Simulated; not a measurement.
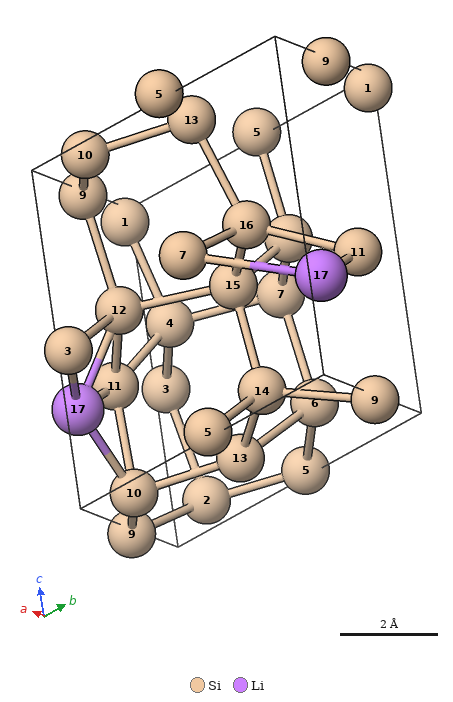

The input geometry (ball-and-stick view of the cell of the calculation, seen at an oblique angle; atoms are numbered from 1 in the order of the input). An atom can appear more than once, as a periodic image.

LiSi$_{16}$: molecular dynamics (part 1 of 2)

LiSi$_{16}$ (defect cell, 17 atoms in the cell), computed with DFT PBE, scalar-relativistic, plane waves, PAW, PAW set soft_1, spin-polarised.

It belongs to a series of runs on one base structure; here: dynamics from the last frame of the run before. Figures and captions count atoms from 1; the log counts them from 0 in places.

**Output**
```
Warning: md: disabling space-group detection — thermal motion breaks the input geometry's symmetry, so no spatial operation reduces the k-mesh or symmetrises the density; time reversal is kept, so that k and −k are solved as one point where they differ and the mesh holds both, and exact exchange and, on two spinor components, a DFT+U term hold to it where the run has them: on two components no moment then forms, and a state that bears one, which a typed moment (crystal.atoms[].spin; refused beside efield: under a hybrid functional) reaches, can lie lower, under hf by electronvolts; crystal.symmetry.detect: false (a key that needs symmetry detection or time reversal refuses this as the deck is read) with time_reversal: false beside it drops time reversal too
Engine: dft, x86_64-unknown-linux-gnu
Pseudopotentials: kind: paw
Pseudopotential: Si, paw, valence charge 4, recommended cutoff 420 eV (normal), [file]
Pseudopotential: Li, paw, valence charge 3, recommended cutoff 420 eV (normal), [file]
Functional definition: PBE
  parameter kappa = 0.804
  parameter beta = 0.06672455060314922
  exchange = pbe_x(kappa = kappa, mu = beta*pi^2/3)
  correlation = pbe_c(beta = beta)
Crystal: 17 atoms, lattice volume = 320.206 Å³
Basis set: ecut = 420 eV, 6231 PW (Γ), exchange–correlation on 108×108×108 points (8 copies of the dense FFT grid, shifted against one another)
Bands: 51, of which v1, the nominal top of the filled ones, is band 34 counted from 1 (33 counted from 0)
Symmetry: 1 space group operations
k-points: 8
Non-local potential: Si, projectors of the file, l = 0: 2, l = 1: 2, l = 2: 1
Non-local potential: Li, projectors of the file, l = 0: 3, l = 1: 2, l = 2: 1
PAW form: soft (Blöchl's): semilocal exchange-correlation on the pseudo side does not see the compensation charge
PAW one-centre angular grid: Si, 110 points (default); XC on 64 Gauss nodes
PAW one-centre angular grid: Li, 110 points (default); XC on 96 Gauss nodes
Initial density: superposition of atomic densities (chi_scale 0.1, normalization cell, long waves kept (reshape's long-wave potential 0.03 eV rms))
Starting moments: Σ|m| = 1 μB on 1 of 17 sites
Initial wavefunctions: pseudopotential atomic-orbital guess
Functional: x = pbe(κ = 0.804, μ = 0.2195149727645171), c = pbe(β = 0.06672455060314922)
SCF iter   1: F=—  HF=-10373.954887 eV  |F-HF|=—  |Δ(HF+E_count)|=         —  Δρ=3.63e-2 (↑3.34e-2 ↓3.63e-2)  dr2=1.03e1  dr2_m=1.94e0  M=0.066 μB ∫|m|=0.120 μB  β_m=0.30  ethr=3.10e-3  ⟨swp⟩=8.2  Hψ=4501  notcnv=0  defer=58
preconditioner: auto → Resta (q_TF=auto, 2.102 Å⁻¹)  ε∞=5.5  [insulator: Δε(μ)=0.054 eV  Ē_g=7.907 eV  σ=0.020 eV  W_gap=0.56  n_scr=58 (ndim 8)  ℏωp=16.7 eV  f_vac=0.000  D(μ)=4.77/eV (n_scr^D=26)  ε∞_Penn≈5.5]
spin=Collinear: Resta preconditioning applied to the charge; magnetization (m = ρ↑ − ρ↓) channel mixes plain (no charge-response kernel on spin).
SCF iter   2: F=—  HF=-10372.911561 eV  |F-HF|=—  |Δ(HF+E_count)|=    1.04e0  Δρ=2.61e-2 (↑2.41e-2 ↓2.61e-2)  dr2=4.89e0  dr2_m=9.65e-1  M=0.060 μB ∫|m|=0.099 μB  β_m=0.30  ethr=3.10e-3  ⟨swp⟩=2.8  Hψ=1088  notcnv=0  defer=155
preconditioner: auto → Kerker (q_TF=auto, 2.102 Å⁻¹)  [metal: Δε(μ)=0.037 eV  Ē_g=7.882 eV  σ=0.020 eV  W_gap=0.43  n_scr=58 (ndim 8)  ℏωp=16.7 eV  f_vac=0.000  D(μ)=5.63/eV (n_scr^D=26)]
spin=Collinear: Kerker preconditioning applied to the charge; magnetization (m = ρ↑ − ρ↓) channel mixes plain (no charge-response kernel on spin).
SCF iter   3: F=—  HF=-10372.059764 eV  |F-HF|=—  |Δ(HF+E_count)|=   8.52e-1  Δρ=1.36e-2 (↑1.35e-2 ↓1.36e-2)  dr2=5.62e-1  dr2_m=4.82e-1  M=0.037 μB ∫|m|=0.075 μB  β_m=0.30  ethr=3.10e-3  ⟨swp⟩=3.1  Hψ=1325  notcnv=0  defer=155
SCF iter   4: F=—  HF=-10372.086321 eV  |F-HF|=—  |Δ(HF+E_count)|=   2.66e-2  Δρ=9.47e-3 (↑9.24e-3 ↓9.47e-3)  dr2=9.63e-2  dr2_m=2.40e-1  M=0.067 μB ∫|m|=0.090 μB  β_m=0.30  ethr=8.39e-4  ⟨swp⟩=2.6  Hψ=1087  notcnv=0  defer=156
SCF iter   5: F=—  HF=-10372.133319 eV  |F-HF|=—  |Δ(HF+E_count)|=   4.70e-2  Δρ=6.45e-3 (↑6.45e-3 ↓6.44e-3)  dr2=1.26e-2  dr2_m=1.20e-1  M=0.062 μB ∫|m|=0.082 μB  β_m=0.30  ethr=1.44e-4  ⟨swp⟩=3.1  Hψ=1367  notcnv=0  defer=156
SCF iter   6: F=—  HF=-10372.163277 eV  |F-HF|=—  |Δ(HF+E_count)|=   3.00e-2  Δρ=4.56e-3 (↑4.56e-3 ↓4.51e-3)  dr2=5.32e-3  dr2_m=5.99e-2  M=0.057 μB ∫|m|=0.074 μB  β_m=0.30  ethr=1.89e-5  ⟨swp⟩=2.0  Hψ=1320  notcnv=0  defer=156
Mixer restart at iter 6: flushing history
spin-set hold released at iteration 6 (site moments contracting): the magnetisation degrees of freedom join the quasi-Newton model from the next iteration; the mixer history was flushed
SCF iter   7: F=—  HF=-10372.176750 eV  |F-HF|=—  |Δ(HF+E_count)|=   1.35e-2  Δρ=3.23e-3 (↑3.23e-3 ↓3.19e-3)  dr2=2.77e-3  dr2_m=3.00e-2  M=0.056 μB ∫|m|=0.071 μB  β_m=0.65  ethr=7.94e-6  ⟨swp⟩=2.0  Hψ=676  notcnv=0  defer=156
SCF iter   8: F=—  HF=-10372.191337 eV  |F-HF|=—  |Δ(HF+E_count)|=   1.46e-2  Δρ=9.26e-5 (↑9.26e-5 ↓9.04e-5)  dr2=1.60e-4  dr2_m=4.95e-6  M=0.051 μB ∫|m|=0.059 μB  β_m=0.82  ethr=4.13e-6  ⟨swp⟩=2.0  Hψ=1310  notcnv=0  defer=156
SCF iter   9: F=—  HF=-10372.191455 eV  |F-HF|=—  |Δ(HF+E_count)|=   1.17e-4  Δρ=4.73e-5 (↑4.73e-5 ↓4.57e-5)  dr2=4.87e-5  dr2_m=8.83e-7  M=0.050 μB ∫|m|=0.057 μB  β_m=0.91  ethr=2.39e-7  ⟨swp⟩=2.8  Hψ=1218  notcnv=0  defer=156
SCF iter  10: F=—  HF=-10372.191466 eV  |F-HF|=—  |Δ(HF+E_count)|=   1.18e-5  Δρ=1.17e-5 (↑7.99e-6 ↓1.17e-5)  dr2=2.81e-6  dr2_m=8.39e-8  M=0.049 μB ∫|m|=0.054 μB  β_m=0.96  ethr=7.26e-8  ⟨swp⟩=2.0  Hψ=1294  notcnv=0  defer=156
SCF iter  11: F=—  HF=-10372.191468 eV  |F-HF|=—  |Δ(HF+E_count)|=   1.36e-6  Δρ=6.47e-6 (↑6.47e-6 ↓4.20e-6)  dr2=3.06e-7  dr2_m=6.58e-8  M=0.048 μB ∫|m|=0.053 μB  β_m=0.98  ethr=4.19e-9  ⟨swp⟩=2.3  Hψ=1154  notcnv=0  defer=156
iter 12 did not close the SCF: its close was put off for a magnetic moment that had not settled (scf_convergence_deferred on its scf_iter line)
SCF iter  12: F=-10372.191468 eV  HF=-10372.191468 eV  |F-HF|=1.57e-7  |Δ(HF+E_count)|=   4.61e-7  Δρ=4.46e-6 (↑4.03e-6 ↓4.46e-6)  dr2=2.78e-8  dr2_m=5.06e-8  M=0.047 μB ∫|m|=0.052 μB  β_m=0.99  ethr=1.49e-10  ⟨swp⟩=4.4  Hψ=2493  notcnv=0
iter 13 did not close the SCF: its close was put off for a magnetic moment that had not settled (scf_convergence_deferred on its scf_iter line)
SCF iter  13: F=-10372.191469 eV  HF=-10372.191469 eV  |F-HF|=1.11e-7  |Δ(HF+E_count)|=   6.24e-7  Δρ=3.67e-6 (↑3.67e-6 ↓3.31e-6)  dr2=3.14e-9  dr2_m=3.56e-8  M=0.045 μB ∫|m|=0.050 μB  β_m=0.99  ethr=4.15e-11  ⟨swp⟩=1.9  Hψ=2891  notcnv=0
iter 14 did not close the SCF: its close was put off for a magnetic moment that had not settled (scf_convergence_deferred on its scf_iter line)
SCF iter  14: F=-10372.191469 eV  HF=-10372.191469 eV  |F-HF|=8.97e-8  |Δ(HF+E_count)|=   3.15e-7  Δρ=3.16e-6 (↑3.16e-6 ↓3.08e-6)  dr2=9.04e-10  dr2_m=2.85e-8  M=0.044 μB ∫|m|=0.049 μB  β_m=1.00  ethr=4.69e-12  ⟨swp⟩=1.0  Hψ=2632  notcnv=0
iter 15 did not close the SCF: its close was put off for a magnetic moment that had not settled (scf_convergence_deferred on its scf_iter line)
SCF iter  15: F=-10372.191470 eV  HF=-10372.191470 eV  |F-HF|=1.21e-8  |Δ(HF+E_count)|=   1.32e-6  Δρ=1.24e-6 (↑1.21e-6 ↓1.24e-6)  dr2=4.06e-9  dr2_m=4.12e-9  M=0.037 μB ∫|m|=0.041 μB  β_m=1.00  ethr=1.35e-12  ⟨swp⟩=1.0  Hψ=3650  notcnv=0
iter 16 did not close the SCF: its close was put off for a magnetic moment that had not settled (scf_convergence_deferred on its scf_iter line)
SCF iter  16: F=-10372.191470 eV  HF=-10372.191470 eV  |F-HF|=1.12e-8  |Δ(HF+E_count)|=   8.82e-8  Δρ=1.08e-6 (↑1.06e-6 ↓1.08e-6)  dr2=4.92e-10  dr2_m=3.32e-9  M=0.035 μB ∫|m|=0.040 μB  β_m=1.00  ethr=1.35e-12  ⟨swp⟩=1.0  Hψ=3047  notcnv=0
iter 17 did not close the SCF: its close was put off for a magnetic moment that had not settled (scf_convergence_deferred on its scf_iter line)
SCF iter  17: F=-10372.191470 eV  HF=-10372.191470 eV  |F-HF|=1.11e-8  |Δ(HF+E_count)|=   5.32e-8  Δρ=1.06e-6 (↑1.04e-6 ↓1.06e-6)  dr2=3.62e-11  dr2_m=3.24e-9  M=0.034 μB ∫|m|=0.038 μB  β_m=1.00  ethr=1.00e-12  ⟨swp⟩=1.0  Hψ=2964  notcnv=0
iter 18 did not close the SCF: its close was put off for a magnetic moment that had not settled (scf_convergence_deferred on its scf_iter line)
SCF iter  18: F=-10372.191471 eV  HF=-10372.191471 eV  |F-HF|=9.53e-9  |Δ(HF+E_count)|=   5.31e-8  Δρ=9.84e-7 (↑9.73e-7 ↓9.84e-7)  dr2=3.44e-11  dr2_m=2.81e-9  M=0.033 μB ∫|m|=0.037 μB  β_m=1.00  ethr=1.00e-12  ⟨swp⟩=1.0  Hψ=2851  notcnv=0
iter 19 did not close the SCF: its close was put off for a magnetic moment that had not settled (scf_convergence_deferred on its scf_iter line)
SCF iter  19: F=-10372.191471 eV  HF=-10372.191471 eV  |F-HF|=5.49e-9  |Δ(HF+E_count)|=   2.25e-7  Δρ=7.53e-7 (↑7.53e-7 ↓7.44e-7)  dr2=1.42e-10  dr2_m=1.63e-9  M=0.029 μB ∫|m|=0.033 μB  β_m=1.00  ethr=1.00e-12  ⟨swp⟩=1.0  Hψ=3160  notcnv=0
iter 20 did not close the SCF: its close was put off for a magnetic moment that had not settled (scf_convergence_deferred on its scf_iter line)
SCF iter  20: F=-10372.191471 eV  HF=-10372.191471 eV  |F-HF|=1.16e-10  |Δ(HF+E_count)|=   4.08e-7  Δρ=3.71e-7 (↑3.71e-7 ↓2.99e-7)  dr2=1.12e-9  dr2_m=2.59e-10  M=0.015 μB ∫|m|=0.017 μB  β_m=1.00  ethr=1.00e-12  ⟨swp⟩=1.0  Hψ=3792  notcnv=0
[...]
  greatest PAW one-centre occupation: 1.000 electrons in one spin orbital (limit 2), on the Li atom at site 16 (counted from 0), in its partial waves of l = 0
md step     0: t =     0.00 fs  T =  2100.0 K  F+E_penalty+E_count = -10372.19147125 eV  E_kin = 4.343136 eV  conserved = -10367.84833529 eV  (21 SCF iters)
Initial density: handed on by an earlier stage of this run
Starting moments: Σ|m| = 1 μB on 1 of 17 sites; this step starts from the density that it was given
Initial wavefunctions: those handed on with the density
preconditioner: auto → Resta (q_TF=auto, 2.102 Å⁻¹)  ε∞=5.6  [insulator: Δε(μ)=0.072 eV  Ē_g=7.794 eV  σ=0.020 eV  W_gap=0.70  n_scr=58 (ndim 8)  ℏωp=16.7 eV  f_vac=0.000  D(μ)=5.22/eV (n_scr^D=26)  ε∞_Penn≈5.6]
spin=Collinear: Resta preconditioning applied to the charge; magnetization (m = ρ↑ − ρ↓) channel mixes plain (no charge-response kernel on spin).
preconditioner: auto → Kerker (q_TF=auto, 2.102 Å⁻¹)  [metal: Δε(μ)=0.043 eV  Ē_g=7.795 eV  σ=0.020 eV  W_gap=0.48  n_scr=58 (ndim 8)  ℏωp=16.7 eV  f_vac=0.000  D(μ)=6.93/eV (n_scr^D=50)]
spin=Collinear: Kerker preconditioning applied to the charge; magnetization (m = ρ↑ − ρ↓) channel mixes plain (no charge-response kernel on spin).
the starting moments were not kept: the SCF closed with an absolute magnetisation of 2.8e-5 μB, where they sum to 1 μB in size (1 site). That is at most 0.1 of that sum. Measured as dr2_m measures the in/out step, that magnetisation stands 1.7e-11 eV from none, at or under the dr2_threshold of 1.0e-7 eV: it is no larger than a step whose dr2_m would equal this threshold.
md step     1: t =     1.50 fs  T =  2033.1 K  F+E_penalty+E_count = -10372.05177709 eV  E_kin = 4.204780 eV  conserved = -10367.84699737 eV  (15 SCF iters)
[... from here on the SCF iterations and repeated set-up lines of each step are left out, up to the last step ...]
md step     2: t =     3.00 fs  T =  1967.7 K  F+E_penalty+E_count = -10371.91549182 eV  E_kin = 4.069612 eV  conserved = -10367.84588017 eV  (11 SCF iters)
md step     3: t =     4.50 fs  T =  1912.3 K  F+E_penalty+E_count = -10371.80022719 eV  E_kin = 3.954983 eV  conserved = -10367.84524370 eV  (11 SCF iters)
md step     4: t =     6.00 fs  T =  1871.9 K  F+E_penalty+E_count = -10371.71645444 eV  E_kin = 3.871404 eV  conserved = -10367.84505024 eV  (8 SCF iters)
md step     5: t =     7.50 fs  T =  1847.7 K  F+E_penalty+E_count = -10371.66674179 eV  E_kin = 3.821385 eV  conserved = -10367.84535714 eV  (17 SCF iters)
md step     6: t =     9.00 fs  T =  1837.2 K  F+E_penalty+E_count = -10371.64569702 eV  E_kin = 3.799695 eV  conserved = -10367.84600216 eV  (14 SCF iters)
md step     7: t =    10.50 fs  T =  1835.3 K  F+E_penalty+E_count = -10371.64241211 eV  E_kin = 3.795678 eV  conserved = -10367.84673403 eV  (15 SCF iters)
md step     8: t =    12.00 fs  T =  1835.9 K  F+E_penalty+E_count = -10371.64431429 eV  E_kin = 3.796993 eV  conserved = -10367.84732168 eV  (14 SCF iters)
md step     9: t =    13.50 fs  T =  1834.1 K  F+E_penalty+E_count = -10371.64074345 eV  E_kin = 3.793121 eV  conserved = -10367.84762289 eV  (14 SCF iters)
md step    10: t =    15.00 fs  T =  1826.5 K  F+E_penalty+E_count = -10371.62520712 eV  E_kin = 3.777595 eV  conserved = -10367.84761196 eV  (14 SCF iters)
md step    11: t =    16.50 fs  T =  1812.5 K  F+E_penalty+E_count = -10371.59590753 eV  E_kin = 3.748543 eV  conserved = -10367.84736457 eV  (14 SCF iters)
md step    12: t =    18.00 fs  T =  1792.8 K  F+E_penalty+E_count = -10371.55481652 eV  E_kin = 3.707826 eV  conserved = -10367.84699035 eV  (14 SCF iters)
md step    13: t =    19.50 fs  T =  1769.5 K  F+E_penalty+E_count = -10371.50616979 eV  E_kin = 3.659591 eV  conserved = -10367.84657836 eV  (15 SCF iters)
md step    14: t =    21.00 fs  T =  1745.0 K  F+E_penalty+E_count = -10371.45509807 eV  E_kin = 3.608904 eV  conserved = -10367.84619370 eV  (14 SCF iters)
md step    15: t =    22.50 fs  T =  1721.6 K  F+E_penalty+E_count = -10371.40649467 eV  E_kin = 3.560557 eV  conserved = -10367.84593738 eV  (14 SCF iters)
md step    16: t =    24.00 fs  T =  1700.8 K  F+E_penalty+E_count = -10371.36352877 eV  E_kin = 3.517575 eV  conserved = -10367.84595355 eV  (13 SCF iters)
md step    17: t =    25.50 fs  T =  1682.8 K  F+E_penalty+E_count = -10371.32641181 eV  E_kin = 3.480355 eV  conserved = -10367.84605632 eV  (12 SCF iters)
md step    18: t =    27.00 fs  T =  1667.3 K  F+E_penalty+E_count = -10371.29434930 eV  E_kin = 3.448321 eV  conserved = -10367.84602876 eV  (12 SCF iters)
md step    19: t =    28.50 fs  T =  1654.6 K  F+E_penalty+E_count = -10371.26789962 eV  E_kin = 3.421990 eV  conserved = -10367.84590977 eV  (11 SCF iters)
md step    20: t =    30.00 fs  T =  1645.5 K  F+E_penalty+E_count = -10371.24889393 eV  E_kin = 3.403151 eV  conserved = -10367.84574254 eV  (12 SCF iters)
md step    21: t =    31.50 fs  T =  1641.2 K  F+E_penalty+E_count = -10371.23982515 eV  E_kin = 3.394253 eV  conserved = -10367.84557190 eV  (12 SCF iters)
md step    22: t =    33.00 fs  T =  1642.9 K  F+E_penalty+E_count = -10371.24315565 eV  E_kin = 3.397701 eV  conserved = -10367.84545440 eV  (12 SCF iters)
md step    23: t =    34.50 fs  T =  1651.2 K  F+E_penalty+E_count = -10371.26045231 eV  E_kin = 3.414994 eV  conserved = -10367.84545810 eV  (11 SCF iters)
md step    24: t =    36.00 fs  T =  1666.1 K  F+E_penalty+E_count = -10371.29138869 eV  E_kin = 3.445729 eV  conserved = -10367.84566017 eV  (12 SCF iters)
md step    25: t =    37.50 fs  T =  1685.9 K  F+E_penalty+E_count = -10371.33282690 eV  E_kin = 3.486787 eV  conserved = -10367.84604024 eV  (8 SCF iters)
md step    26: t =    39.00 fs  T =  1708.1 K  F+E_penalty+E_count = -10371.37914422 eV  E_kin = 3.532682 eV  conserved = -10367.84646234 eV  (10 SCF iters)
md step    27: t =    40.50 fs  T =  1729.3 K  F+E_penalty+E_count = -10371.42346099 eV  E_kin = 3.576443 eV  conserved = -10367.84701750 eV  (9 SCF iters)
md step    28: t =    42.00 fs  T =  1745.4 K  F+E_penalty+E_count = -10371.45732329 eV  E_kin = 3.609669 eV  conserved = -10367.84765385 eV  (12 SCF iters)
md step    29: t =    43.50 fs  T =  1751.9 K  F+E_penalty+E_count = -10371.47140441 eV  E_kin = 3.623168 eV  conserved = -10367.84823682 eV  (14 SCF iters)
md step    30: t =    45.00 fs  T =  1745.1 K  F+E_penalty+E_count = -10371.45768938 eV  E_kin = 3.609107 eV  conserved = -10367.84858244 eV  (12 SCF iters)
md step    31: t =    46.50 fs  T =  1722.6 K  F+E_penalty+E_count = -10371.41143415 eV  E_kin = 3.562706 eV  conserved = -10367.84872766 eV  (11 SCF iters)
md step    32: t =    48.00 fs  T =  1683.9 K  F+E_penalty+E_count = -10371.33117530 eV  E_kin = 3.482535 eV  conserved = -10367.84864011 eV  (9 SCF iters)
md step    33: t =    49.50 fs  T =  1629.7 K  F+E_penalty+E_count = -10371.21887983 eV  E_kin = 3.370541 eV  conserved = -10367.84833869 eV  (8 SCF iters)
md step    34: t =    51.00 fs  T =  1562.7 K  F+E_penalty+E_count = -10371.07976838 eV  E_kin = 3.231906 eV  conserved = -10367.84786254 eV  (8 SCF iters)
md step    35: t =    52.50 fs  T =  1486.6 K  F+E_penalty+E_count = -10370.92181637 eV  E_kin = 3.074583 eV  conserved = -10367.84723387 eV  (8 SCF iters)
md step    36: t =    54.00 fs  T =  1406.5 K  F+E_penalty+E_count = -10370.75537110 eV  E_kin = 2.908893 eV  conserved = -10367.84647779 eV  (8 SCF iters)
md step    37: t =    55.50 fs  T =  1328.3 K  F+E_penalty+E_count = -10370.59269477 eV  E_kin = 2.747055 eV  conserved = -10367.84563961 eV  (10 SCF iters)
md step    38: t =    57.00 fs  T =  1258.3 K  F+E_penalty+E_count = -10370.44715499 eV  E_kin = 2.602348 eV  conserved = -10367.84480681 eV  (9 SCF iters)
md step    39: t =    58.50 fs  T =  1202.9 K  F+E_penalty+E_count = -10370.33179638 eV  E_kin = 2.487686 eV  conserved = -10367.84411001 eV  (10 SCF iters)
md step    40: t =    60.00 fs  T =  1167.0 K  F+E_penalty+E_count = -10370.25730882 eV  E_kin = 2.413607 eV  conserved = -10367.84370142 eV  (11 SCF iters)
md step    41: t =    61.50 fs  T =  1153.7 K  F+E_penalty+E_count = -10370.22978765 eV  E_kin = 2.386095 eV  conserved = -10367.84369268 eV  (11 SCF iters)
```

Time and hardware: the PBE dynamics run behind this (17 atoms in its input) needed 20 min on one thread of AMD EPYC 9R45 (Zen 5), with a peak memory of 0.75 GiB. Command: `dft run input.yaml --threads 1 --pin off --max-ram 3072MiB --backend cpu --events-out ev --progress --plain --runs-dir out`. The host was shared, and the program was a development build.
